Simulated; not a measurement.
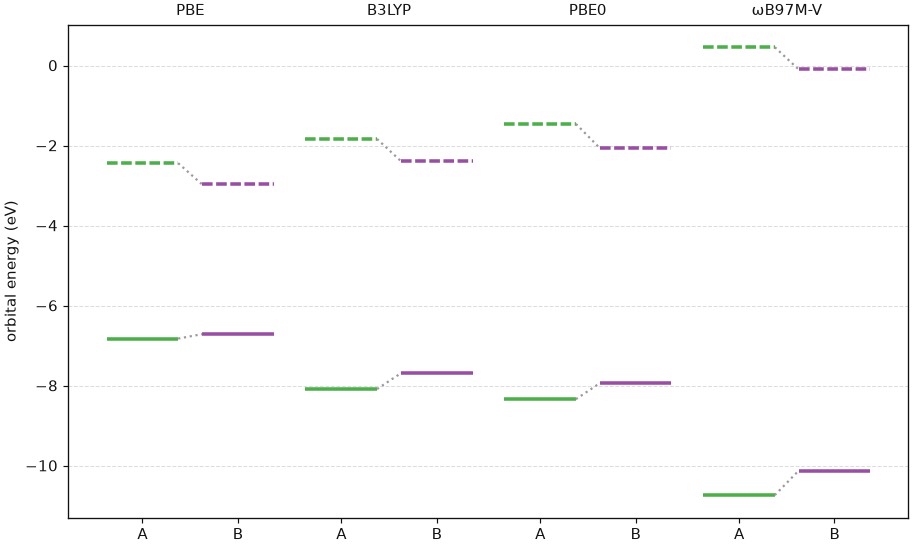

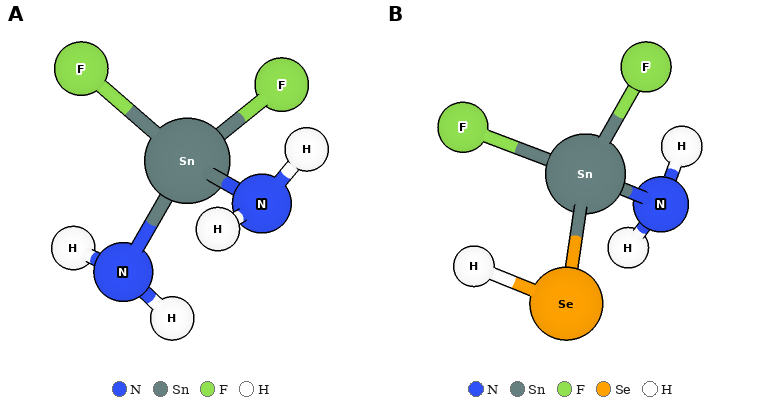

One change: A, SnN₂H₄F₂ (SMILES [NH2][Sn]([NH2])([F])[F]), becomes B, SnNH₃SeF₂ (SMILES [NH2][Sn]([F])([F])[SeH]). NH₂ on Sn is replaced by SeH. HOMO (solid) and LUMO (dashed) computed in def2-TZVPP at PBE0-D4/def2-TZVP geometries, both minima by their frequencies, gas phase. Empty levels above zero depend strongly on the basis.

Q: What does the change do to HOMO and LUMO?

A: PBE: the HOMO rises by 0.11 eV, the LUMO falls by 0.53 eV, and the separation goes from 4.38 to 3.74 eV. B3LYP: the HOMO rises by 0.39 eV, the LUMO falls by 0.55 eV, and the separation goes from 6.25 to 5.30 eV. PBE0: the HOMO rises by 0.40 eV, the LUMO falls by 0.61 eV, and the separation goes from 6.88 to 5.87 eV. ωB97M-V: the HOMO rises by 0.61 eV, the LUMO falls by 0.56 eV, and the separation goes from 11.19 to 10.03 eV.

Q: Do the functionals agree on the effect?

A: They agree on the direction for both levels; the HOMO shift lies between 0.11 and 0.61 eV and the LUMO shift between −0.61 and −0.53 eV, while the separations themselves differ by up to 6.8 eV between functionals.

Caveats: core potentials past krypton; spin-orbit coupling is left out, and with Sn it can shift these values.
